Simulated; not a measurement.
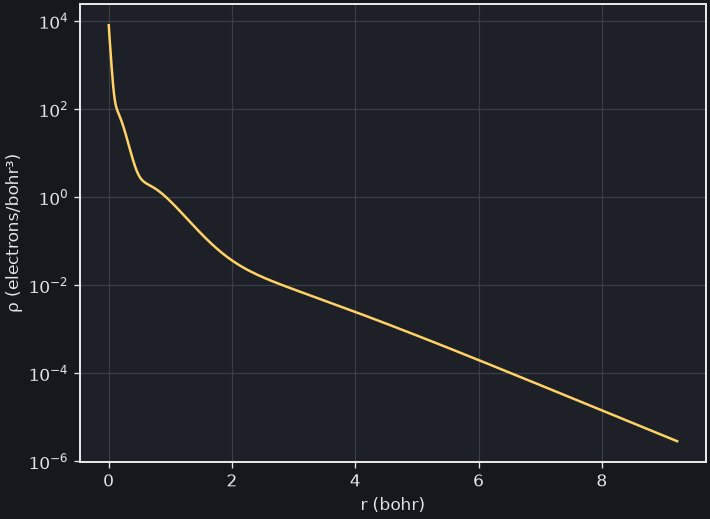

System: the neutral vanadium atom, configuration [Ne] 3s2 3p5 3d4 4s2 (high spin). Computed with the in-house radial solver: scalar-relativistic Kohn-Sham, r2SCAN, spin-polarised, spherical densities, finite nucleus.

The plot shows the electron density ρ(r) on a logarithmic scale.

**Describe it and give its main numbers.**

The density falls from 8100 electrons/bohr³ at the inner end (r = 0.0022 bohr) to 0.001 at r = 4.74 bohr, a common measure of the size of an atom or ion. The highest occupied orbital, 4s down (⟨r⟩ = 3.63 bohr, −4.28 eV), is also the most diffuse and sets the fall-off far out: over the last part drawn ln ρ falls by 1.3 per bohr, against 2√(−2ε) = 1.1 for the pure exponential. The steps in the slope mark the shells; the radial density has its minima at 0.10 and 0.53 bohr.

Timing: the run behind this took 0.17 s on one thread (processor not recorded).
